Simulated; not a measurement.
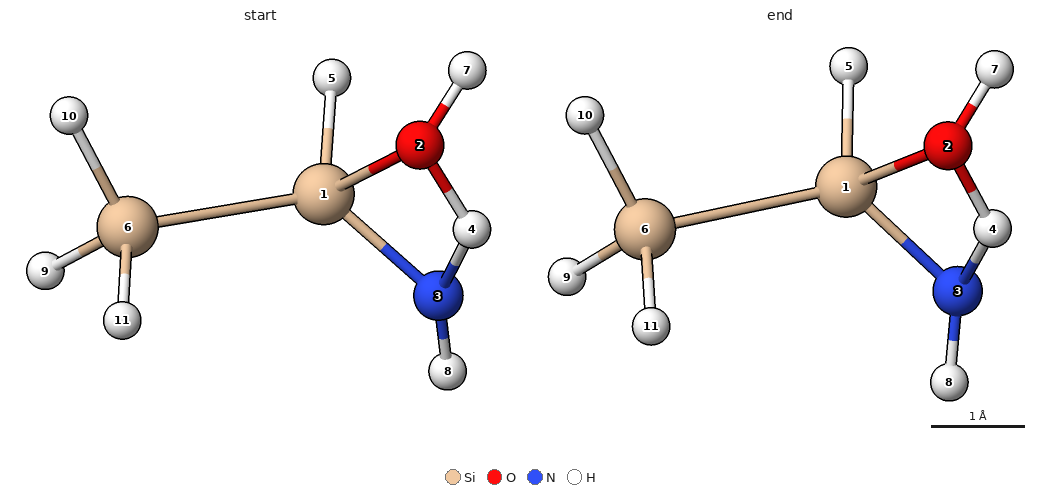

The structure of Si2NH7O before (left) and after (right) a constrained relaxation, at one scale.

The picture is a ball-and-stick view, seen at a tilt.

The reaction that was planned forms O2–H4 and breaks Si1–O2, N3–H4 (atoms numbered from 1 in input order).

These are results of an electronic-structure code, RKS PBE0-D4/def2-SVP, not measurements.

Input
```yaml
crystal:
  periodic: [false, false, false]
  atoms:
    - {symbol: Si, position_ang: [0.268000, 0.344300, -0.519700]}
    - {symbol: O, position_ang: [-0.311000, 1.492100, 0.932500]}
    - {symbol: N, position_ang: [1.728400, 0.780600, 0.127400]}
    - {symbol: H, position_ang: [0.851800, 1.466600, 0.994300]}
    - {symbol: H, position_ang: [-0.281700, 1.112700, -1.659800]}
    - {symbol: Si, position_ang: [-0.865900, -1.625500, -0.176700]}
    - {symbol: H, position_ang: [-0.634800, 2.362900, 0.697800]}
    - {symbol: H, position_ang: [2.648400, 0.420100, -0.066300]}
    - {symbol: H, position_ang: [-0.465900, -2.619200, -1.185700]}
    - {symbol: H, position_ang: [-2.328000, -1.499700, -0.275900]}
    - {symbol: H, position_ang: [-0.609400, -2.235000, 1.132200]}
basis:
  gaussian: {orbitals: def2-SVP}
hamiltonian: {xc: pbe0, dispersion: d4}
relax: {f_tol: 0.04, max_steps: 150, escape_saddle: false, constraints: [{distance: [1, 3]}, {distance: [0, 1]}, {distance: [2, 3]}]}
```

Launched with:
```bash
dft run in.yaml --threads 4 --pin off --events-out ev --progress --plain --max-ram 9574MiB
```

> Describe what moved and what it gained.

The atom that moves furthest after the best rigid fit is H8 (0.34 Å). Largest moves by element: H 0.34 Å, N 0.13 Å, Si 0.09 Å, O 0.09 Å. Some distances before and after: Si1–Si6 2.299 → 2.352 Å, Si6–H11 1.466 → 1.494 Å, Si6–H10 1.471 → 1.496 Å, Si1–H5 1.481 → 1.500 Å. Bond angles that change, for instance: Si1–Si6–H11 113.8° → 109.4°, O2–Si1–Si6 104.4° → 107.8°, Si1–O2–H4 74.3° → 70.8°. After 8 accepted moves (10 points after the start) the energy has fallen by 13.8 kJ/mol. The largest force component left free by the constraints goes from 0.79 to 0.0049 eV/Å. The line search rejected the trial steps at points 5, 9 of the run, counted from 0.

Cost: the PBE0-D4/def2-SVP run behind this (11 atoms in its input) needed 15 s on 4 threads of AMD EPYC 7B13. The host was shared with other jobs. The program was a development build.
